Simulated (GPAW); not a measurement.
# N K ELNES/XANES of wurtzite (AlN)₁₋ₓ(InN)ₓ at x = 0.125 from DFT, part 3 of 3

Aim: the N K edge in wurtzite (AlN)₁₋ₓ(InN)ₓ at x = 0.125, one member of a composition series.

GPAW 26.7.0; X-ray absorption from dipole matrix elements to empty bands, plane-wave PAW LDA.

So far. Step 5 (Spectrum with XCH, N atom 2): Main maxima below 24 eV (height): 2.9 eV (1.63), 6.0 eV (1.86), 7.8 eV (1.97) and 22.1 eV (1.09). A K edge sees empty p states on the absorber. Step 5 (Spectrum with XCH, N atom 2): The total-energy difference is 402.69 eV. One term is added: -7.76 eV, since the hole is spin-paired here and a spin-polarised one costs that much less in the free atom (computed apart). The photon energy is then 394.93 eV.

## (7) Spectrum with XCH, Al atom 1

The holes are 5.1 Å apart. The excited electron is kept in the cell, where it fills the lowest empty states and screens the hole. After the field has converged, empty bands are computed with the density fixed and the dipole matrix elements are summed.

The absorber has 1 N at 1.87 Å, 1 N at 1.89 Å and 2 N at 1.91 Å (tetrahedral).

xas.py

```python
import numpy as np
from ase import Atoms
from ase.parallel import parprint, paropen
from gpaw import GPAW, PW, FermiDirac, Mixer, MixerDif, setup_paths
from gpaw.test import gen
setup_paths.insert(0, '.')
gen('Al', name='fch1s', xcname='LDA', corehole=(1, 0, 1), write_xml=True)
from gpaw.mpi import world
world.barrier()

atoms = Atoms('AlNAlNInNAlNAlNAlNAlNAlN',
    cell=[[6.33225, 0, 0],
     [0, 5.483889, 0],
     [0, 0, 5.072125]],
    scaled_positions=[[0.9929815, 0.9995781, 0.0016424],
     [0.976357, 0.3190144, 0.1282318],
     [0.9931636, 0.3293339, 0.4994505],
     [0.9977376, 0.998799, 0.62435],
     [0.2496828, 0.5000644, 0.0036261],
     [0.2499778, 0.8689883, 0.1271361],
     [0.249886, 0.8423019, 0.5000439],
     [0.2495143, 0.4999332, 0.57862],
     [0.5068164, 0.999499, 0.0020397],
     [0.5228168, 0.3188432, 0.128738],
     [0.5057445, 0.329133, 0.4999143],
     [0.502138, 0.9984605, 0.6247632],
     [0.7494836, 0.4988069, 0.0008483],
     [0.7500541, 0.8257383, 0.1228532],
     [0.749877, 0.8308698, 0.5021817],
     [0.7494075, 0.5010186, 0.6249145]],
    pbc=True)
atoms.calc = calc = GPAW(legacy_gpaw=True, mode=PW(500, force_complex_dtype=True), xc='LDA', setups={0: 'fch1s'},
    kpts={'size': (3, 3, 3), 'gamma': True}, occupations=FermiDirac(0.04),
    charge=-1, mixer=Mixer(0.1, 5, 50), maxiter=150,
    convergence={'density': 0.0001, 'eigenstates': 1e-6}, txt='scf.txt')
energy = atoms.get_potential_energy() + calc.get_reference_energy()
ef = calc.get_fermi_level()
out = dict(energy=energy, fermi=ef, forces=atoms.get_forces().tolist())
parprint(f'all-electron energy {energy:.4f} eV, Fermi level {ef:.4f} eV')
ev = np.array([[calc.get_eigenvalues(k, s) for k in range(len(calc.get_ibz_k_points()))] for s in range(calc.get_number_of_spins())])
out['homo'], out['lumo'], out['counts'] = ev[ev < ef].max(), ev[ev > ef].min(), sorted(set((ev < ef).sum((0, 2)).tolist()))
out['filled'] = (ev[:, 0] < ef).sum(1).tolist()

from ase.units import Ha
from gpaw.xas import dipole_matrix_elements
nb = int(calc.get_number_of_electrons() / 2) + 92
top, nb = nb, nb + 8 + nb // 12
nscf = calc.fixed_density(kpts={'size': (4, 4, 4), 'gamma': True}, nbands=nb,
    convergence={'bands': top, 'eigenstates': 5e-3}, maxiter=60, txt='nscf.txt')
cell = atoms.cell.array
ops = [cell.T @ U.T @ np.linalg.inv(cell.T) for U in nscf.wfs.kd.symmetry.op_scc]
filled = [37]  # bands filled in the ground state, by spin
E = np.arange(-6, 30, 0.1)
fwhm = np.interp(E, [4, 25], [0.9, 3.5])
Y, X, zero, highest = 0, 0, 1e9, 1e9
for spin in range(nscf.get_number_of_spins()):
    wfs = nscf.wfs
    mine = wfs.bd.get_slice()  # this rank's bands
    A = dipole_matrix_elements(wfs.setups[0])
    eps = np.zeros((wfs.kd.nibzkpts, nb))
    d = np.zeros((3, A.shape[1], wfs.kd.nibzkpts, nb), complex)
    for kpt in wfs.kpt_u:
        if kpt.s == spin and 0 in kpt.P_ani:
            eps[kpt.k, mine] = kpt.eps_n * Ha
            d[:, :, kpt.k, mine] = (kpt.weight * wfs.nspins / 2) ** 0.5 * np.inner(A, kpt.P_ani[0])
    world.sum(eps)
    world.sum(d)
    T = np.einsum('amkn,bmkn->abkn', d, d.conj()).real
    T = sum(np.einsum('ai,ijkn,bj->abkn', R, T, R) for R in ops) / len(ops)
    empty = np.ones_like(eps, bool) & (np.arange(nb) >= filled[spin])
    zero, highest = min(zero, eps[empty].min()), min(highest, eps[:, top - 1].min())
    lines = [(eps, T, empty)] if spin == 0 else lines + [(eps, T, empty)]
for eps, T, empty in lines:
    f = np.einsum('aakn->akn', T).reshape(3, -1)
    x = eps.ravel() - zero
    w = np.interp(x, E, fwhm) / 2.35482
    g = np.exp(-0.5 * ((E[:, None] - x) / w) ** 2) / (w * (2 * np.pi) ** 0.5)
    Y = Y + (f * empty.ravel()) @ g.T
    X = X + (f * ~empty.ravel()) @ g.T
out.update(E=E.round(2).tolist(), xas=Y.tolist(), xes=X.tolist(), zero=zero, valid=highest - zero, nk=len(eps), nb=nb)
for i in range(0, len(E), 10):
    parprint(f'{E[i]:7.2f}', *(f'{v:10.3e}' for v in Y[:, i]))
import json
with paropen('out.json', 'w') as f:
    json.dump(out, f)
```

The run is started by

```sh
OMP_NUM_THREADS=1 mpirun -n 4 gpaw python xas.py
```

Numbers of over 12 decimals in the logs are rounded to 6 here.

Log:

```text
Input parameters:
  charge: -1
  convergence: {density: 0.0001,
                eigenstates: 1e-06}
  kpts: {gamma: True,
         size: (3, 3, 3)}
  maxiter: 150
  mixer: {backend: pulay,
          beta: 0.1,
          method: separate,
          nmaxold: 5,
          weight: 50}
  mode: {ecut: 500.0,
         force_complex_dtype: True,
         name: pw}
  occupations: {fixmagmom: False,
[...]
*p    :     0.562239
*d    :     0.000000
--------------------------------

Diagonalizing with gridspacing h=0.050

state   all-electron     PAW
-------------------------------
3s:      -0.683483    -0.683641
3p:      -0.437761    -0.437937
*d:                   -0.137096
*f:                   -0.021062
-------------------------------
all-electron energy -216206.4347 eV, Fermi level 10.5505 eV
[...]
28.00  5.573e-06  5.105e-06  5.945e-06
  29.00  5.375e-06  4.671e-06  4.908e-06
[key lines of the parts left out:]
Converged after 16 iterations.
Dipole moment: (10.780584, 6.488832, -6.541785) |e|*Ang
Free energy:   -129.247290
Fermi level: 10.55049
```

It took 2.1 min on 4 MPI ranks of Intel Xeon Platinum 8259CL at 2.50GHz (Skylake/Cascade Lake), shared host; peak memory 0.47 GiB; 8.2 min of CPU time.

The Al K spectrum, Al atom 1, excited-electron core hole (neutral cell) (energy from the bottom of the conduction band, which holds the excited electron; intensity scaled to a mean of 1 over the first 20 eV):

```csv
E (eV),isotropic,ε ∥ x,ε ∥ y,ε ∥ z
-2.0,0.00,0.00,0.00,0.00
-0.5,0.00,0.00,0.00,0.00
1.0,0.19,0.12,0.26,0.19
2.5,1.48,1.69,1.36,1.39
4.0,0.75,0.55,0.71,0.99
5.5,1.36,1.05,1.22,1.82
7.0,2.06,2.77,2.33,1.08
8.5,1.15,1.29,1.13,1.03
10.0,1.04,0.91,0.76,1.43
11.5,0.84,0.75,0.69,1.08
13.0,0.52,0.48,0.54,0.56
14.5,0.65,0.61,0.63,0.70
16.0,0.88,0.93,0.81,0.89
17.5,1.16,1.23,1.18,1.06
19.0,1.08,1.13,1.27,0.83
20.5,0.78,0.77,0.96,0.61
22.0,0.55,0.51,0.65,0.48
23.5,0.49,0.44,0.52,0.52
```

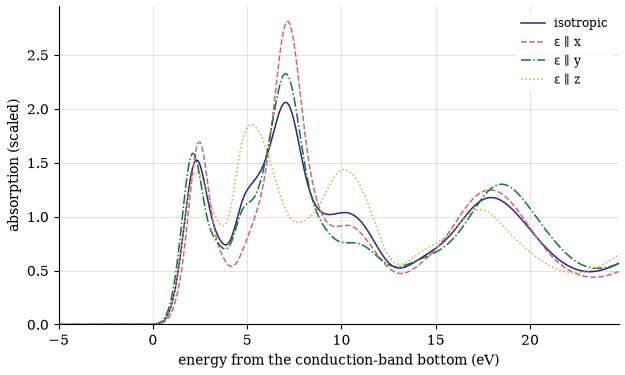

The Al K edge, Al atom 1, excited-electron core hole (neutral cell): main maxima at 2.3, 7.0 and 17.9 eV.

Main maxima below 24 eV (height): 2.3 eV (1.53), 7.0 eV (2.06) and 17.9 eV (1.18). 

The total-energy difference is 1566.04 eV. One term is added: -13.88 eV, since the hole is spin-paired here and a spin-polarised one costs that much less in the free atom (computed apart). The photon energy is then 1552.16 eV. The tabulated edge of the element is 1559 eV. The functional leaves an error in such absolute values: in the free atom LDA prices this hole 7.2 eV below PBE (computed apart), and PBE is itself good to a few eV.

## (8) Results

- absorber and edge: N K, atom 2 of the ground-state input (counted from 1)
- surroundings: 1 Al at 1.86 Å, 1 Al at 1.87 Å, 1 Al at 1.89 Å and 1 In at 2.09 Å (distorted tetrahedral)
- highest intensity below 16 eV: 7.8 eV above the zero, height 1.97
- photon energy of the zero, with the added terms: 394.9 eV (raw 402.7 eV; LDA puts this hole about 4 eV below PBE, itself good to a few eV)

**Reading.** The N K edge of atom 2, with 1 Al at 1.86 Å, 1 Al at 1.87 Å, 1 Al at 1.89 Å and 1 In at 2.09 Å (distorted tetrahedral), has its highest intensity of the first 16 eV at 7.8 eV above the zero, near 403 eV in photon energy (LDA puts this hole about 4 eV below PBE, itself good to a few eV), 2.0 times the mean level of the first 20 eV (Gaussian full width 0.9 eV up to 4 eV, rising linearly to 3.5 eV at 25 eV). At the N K edge of atom 2 polarisation matters most near 7.4 eV, where the curves differ by 1.1 on this scale. The holes are only 5.1 Å apart, so the shape is probably not converged with cell size; no larger cell was run here. The mesh is coarse (0.31 Å⁻¹ between points), so small maxima may be mesh ripples.

[Banner, clock and machine lines of the logs are left out without a mark of their own.]

[Logs are printed without paths, hosts, clocks, repeated set-up lines and the standing remarks that a program may print on its own settings, such as how far it seeks lower states.]

[Hosts, paths, dates, database ids (printed as entryN), source tags and the programs' standing remarks are cut or masked in the printed files.]

[Lists of maxima count a maximum above −3 eV only where it reaches 4 % of the highest in the window and stands out from its surroundings by 2 % of it (1.5 % where it reaches 55 %); shoulders and weaker maxima are passed over, and of the rest the first, up to two pre-edge ones and the few strongest are named.]
